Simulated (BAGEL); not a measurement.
**HF/3-21G (density fitting with cc-pvqz-jkfit) run of CH4ClFOSi (SMILES C[Si](O)(F)Cl)**

Aim: the vertical ionisation energy of CH4ClFOSi at HF/3-21G (density fitting with cc-pvqz-jkfit), from 2 runs. 

The calculation is run with BAGEL 1.2.2.

5 further runs of the same task are left out: 4 that didn't finish, 1 set aside as unsound or not needed.

### 1 Starting point

The species is CH4ClFOSi (9 atoms), meant as a singlet with charge 0. SMILES: `C[Si](O)(F)Cl`. The coordinates come from a PBE0-D4/def2-TZVP relaxation. This is one conformer, not always the lowest.

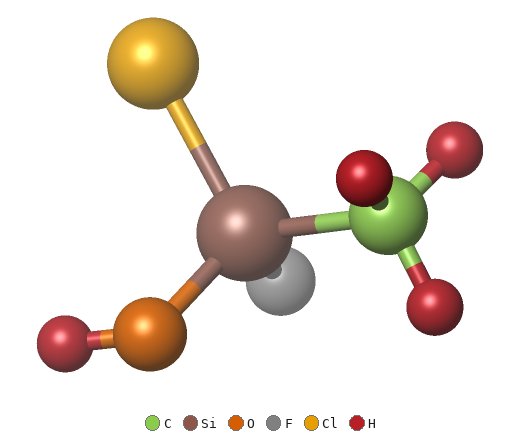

The structure, seen from a chosen angle (carbon green, silicon brown, oxygen orange, fluorine grey, chlorine amber, hydrogen red).

### 2 A single-point energy at HF/3-21G (density fitting with cc-pvqz-jkfit)

Input file input.json:

```json
{ "bagel": [

{
  "title": "molecule",
  "basis": "3-21g",
  "df_basis": "cc-pvqz-jkfit",
  "angstrom": true,
  "geometry": [
    { "atom": "C", "xyz": [      -1.142400,      -0.178600,       0.512200 ] },
    { "atom": "Si", "xyz": [       0.561300,       0.218400,      -0.038000 ] },
    { "atom": "O", "xyz": [       1.048100,      -0.886600,      -1.122500 ] },
    { "atom": "F", "xyz": [       1.553300,       0.230300,       1.206200 ] },
    { "atom": "Cl", "xyz": [       0.689400,       2.097500,      -0.845100 ] },
    { "atom": "H", "xyz": [      -1.833600,      -0.141900,      -0.331500 ] },
    { "atom": "H", "xyz": [      -1.476300,       0.534700,       1.267700 ] },
    { "atom": "H", "xyz": [      -1.171800,      -1.182300,       0.942400 ] },
    { "atom": "H", "xyz": [       1.860700,      -0.738000,      -1.608600 ] }
  ]
},

{ "title": "hf", "charge": 0 },

{ "title": "print", "file": "orbitals.molden", "orbitals": true }

]}
```

Launch:

```bash
BAGEL_NUM_THREADS=1 BAGEL input.json > input.out
```

The log of the run:

```text
* using 1 threads per process

  ===============================================================
  ===============================================================

  *** Geometry ***

  { "atom" : "C", "xyz" : [     -2.158823,     -0.337505,      0.967918 ] },
  { "atom" : "Si", "xyz" : [      1.060703,      0.412716,     -0.071810 ] },
  { "atom" : "O", "xyz" : [      1.980622,     -1.675431,     -2.121218 ] },
  { "atom" : "F", "xyz" : [      2.935312,      0.435204,      2.279388 ] },
  { "atom" : "Cl", "xyz" : [      1.302777,      3.963701,     -1.597008 ] },
  { "atom" : "H", "xyz" : [     -3.465002,     -0.268152,     -0.626444 ] },
  { "atom" : "H", "xyz" : [     -2.789803,      1.010437,      2.395606 ] },
  { "atom" : "H", "xyz" : [     -2.214381,     -2.234223,      1.780878 ] },
  { "atom" : "H", "xyz" : [      3.516213,     -1.394618,     -3.039813 ] },

  Number of auxiliary basis functions:      818

  Since a DF basis is specified, we compute 2- and 3-index integrals:
    o Being stored without compression. Storage requirement is 0.024 GB

  Number of basis functions:       61
  Number of electrons      :       58

    * METHOD: MOLECULE                             0.91

  *** RHF ***

  === Nuclear Repulsion ===
   314.0420080391

      * DIIS with orbital gradients will be used.

  === RHF iteration (3-21g) ===
      0       -958.03365241          0.02380280           0.14
      1       -958.17002306          0.01264306           0.13
      2       -958.21029635          0.00111362           0.15
      3       -958.21089640          0.00031394           0.15
      4       -958.21094655          0.00006054           0.13
      5       -958.21094906          0.00002006           0.16
      6       -958.21094926          0.00000905           0.14
      7       -958.21094930          0.00000163           0.14
      8       -958.21094931          0.00000078           0.15
      9       -958.21094931          0.00000022           0.14
     10       -958.21094931          0.00000007           0.17
     11       -958.21094931          0.00000002           0.13
     12       -958.21094931          0.00000001           0.13
    * SCF iteration converged.

    * Permanent dipole moment:
           (    0.256847,     0.583487,     0.151003) a.u.

    * METHOD: HF                                   2.21

    * METHOD: PRINT                                0.01

  ===============================================================
```

Wall time 3.6 s (1 thread of Intel Xeon Platinum 8259CL at 2.50GHz (Skylake/Cascade Lake), shared host); peak memory 0.14 GiB.

### 3 The doublet cation at the same level

Input file job.json:

```json
{ "bagel" : [

{
  "title" : "molecule",
  "basis" : "3-21g",
  "df_basis" : "cc-pvqz-jkfit",
  "angstrom" : true,
  "geometry" : [
    { "atom" : "C", "xyz" : [      -1.142400,      -0.178600,       0.512200 ] },
    { "atom" : "Si", "xyz" : [       0.561300,       0.218400,      -0.038000 ] },
    { "atom" : "O", "xyz" : [       1.048100,      -0.886600,      -1.122500 ] },
    { "atom" : "F", "xyz" : [       1.553300,       0.230300,       1.206200 ] },
    { "atom" : "Cl", "xyz" : [       0.689400,       2.097500,      -0.845100 ] },
    { "atom" : "H", "xyz" : [      -1.833600,      -0.141900,      -0.331500 ] },
    { "atom" : "H", "xyz" : [      -1.476300,       0.534700,       1.267700 ] },
    { "atom" : "H", "xyz" : [      -1.171800,      -1.182300,       0.942400 ] },
    { "atom" : "H", "xyz" : [       1.860700,      -0.738000,      -1.608600 ] }
  ]
},

{ "title" : "uhf", "charge" : 1, "nopen" : 1 },

{ "title" : "print", "file" : "orbitals.molden", "orbitals" : true }

]}
```

Launch:

```bash
BAGEL_NUM_THREADS=1 BAGEL job.json > job.out
```

The log of the run:

```text
* using 1 threads per process

  ===============================================================
  ===============================================================

  *** Geometry ***

  { "atom" : "C", "xyz" : [     -2.158823,     -0.337505,      0.967918 ] },
  { "atom" : "Si", "xyz" : [      1.060703,      0.412716,     -0.071810 ] },
  { "atom" : "O", "xyz" : [      1.980622,     -1.675431,     -2.121218 ] },
  { "atom" : "F", "xyz" : [      2.935312,      0.435204,      2.279388 ] },
  { "atom" : "Cl", "xyz" : [      1.302777,      3.963701,     -1.597008 ] },
  { "atom" : "H", "xyz" : [     -3.465002,     -0.268152,     -0.626444 ] },
  { "atom" : "H", "xyz" : [     -2.789803,      1.010437,      2.395606 ] },
  { "atom" : "H", "xyz" : [     -2.214381,     -2.234223,      1.780878 ] },
  { "atom" : "H", "xyz" : [      3.516213,     -1.394618,     -3.039813 ] },

  Number of auxiliary basis functions:      818

  Since a DF basis is specified, we compute 2- and 3-index integrals:
    o Being stored without compression. Storage requirement is 0.024 GB

  Number of basis functions:       61
  Number of electrons      :       58

    * METHOD: MOLECULE                             0.92

  *** Open-shell HF ***

  === Nuclear Repulsion ===
   314.0420080391

      * DIIS with orbital gradients will be used.

  === UHF iteration (3-21g) ===
      0       -957.56492925          0.04646227           0.27
      1       -957.71314993          0.02811342           0.27
      2       -957.74869438          0.01687370           0.30
      3       -957.76709194          0.00103180           0.27
      4       -957.76832963          0.00098547           0.26
      5       -957.76865306          0.00095982           0.26
      6       -957.76929013          0.00099441           0.27
      7       -957.76702653          0.00095478           0.28
      8       -957.76304610          0.00155409           0.29
      9       -957.76502579          0.00121661           0.27
[... 71 lines of this table left out ...]
     81       -957.78526322          0.00000001           0.26
     82       -957.78526322          0.00000001           0.26
     83       -957.78526322          0.00000001           0.29
     84       -957.78526322          0.00000001           0.27
    * SCF iteration converged.

    * S^2 (UHF) is 0.7530

    * Permanent dipole moment:
           (    0.327415,    -1.223692,     0.952173) a.u.

    * METHOD: UHF                                 23.28

    * METHOD: PRINT                                0.01

  ===============================================================
```

It took 25 s on 1 thread of Intel Xeon Platinum 8259CL at 2.50GHz (Skylake/Cascade Lake), shared host; peak memory 0.14 GiB.

### 4 Summary of results

At HF/3-21G (density fitting with cc-pvqz-jkfit):

| quantity | value |
| --- | --- |
| singlet CH4ClFOSi: total energy | -958.21095 Eh |
| singlet CH4ClFOSi: dipole moment | 1.67 D |
| singlet CH4ClFOSi: HOMO energy | -12.87 eV |
| singlet CH4ClFOSi: LUMO energy | 5.26 eV |
| singlet CH4ClFOSi: HOMO–LUMO gap | 18.13 eV |
| doublet cation: total energy | -957.78526 Eh |
| doublet cation: ⟨S²⟩ | 0.753 |
| vertical ionisation energy (to the doublet cation) | 11.584 eV |

In words: The vertical ionisation energy comes to 11.58 eV (267 kcal/mol). The negative HOMO energy of the first species, 12.87 eV, lies 1.29 eV above that difference.
